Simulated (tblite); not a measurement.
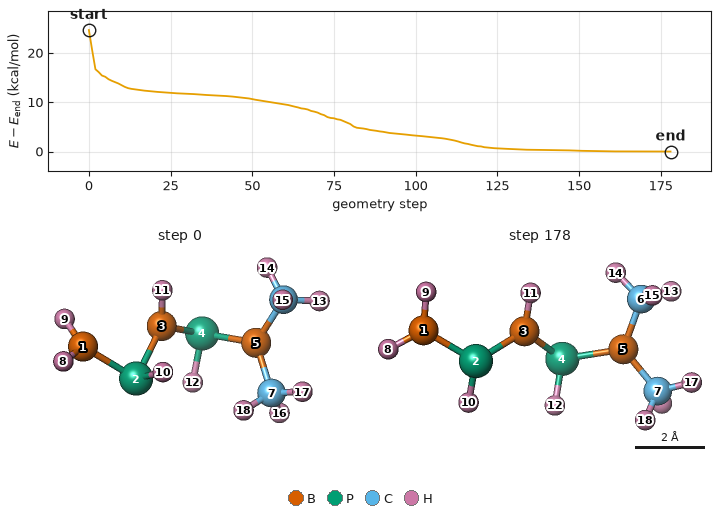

First and last geometry of a relaxation of C₂H₁₁B₃P₂, with the history of the run. Style: ball-and-stick. Shown at a tilt.

Computed with GFN2-xTB geometry optimisation, gas phase (tblite 0.8.0). 

### What do the curves and the structures tell?

It converged. After 178 geometry steps the energy has fallen by 24.6 kcal/mol. H10 moves most after the best rigid fit: 2.29 Å. By element the largest moves are H 2.29 Å, P 1.11 Å, C 0.81 Å, B 0.74 Å. Near-neighbour distances that change, for instance: B1–P2 1.933 → 1.801 Å, P2–B3 1.924 → 1.831 Å, B3–P4 1.926 → 1.838 Å, P4–H12 1.464 → 1.384 Å. Among the angles between lasting bonds that change: B1–P2–B3 95.1° → 119.6°, B1–P2–H10 94.6° → 112.6°, B3–P4–B5 94.6° → 111.3°. Among other motions, groups turn about P4–B5 by about 25°.

The GFN2-xTB geometry optimisation behind this (18 atoms in its input) took 2.5 s of wall time on one thread of Arm Neoverse N1, with a peak memory of 0.18 GiB. The host was shared, so the time is rough.
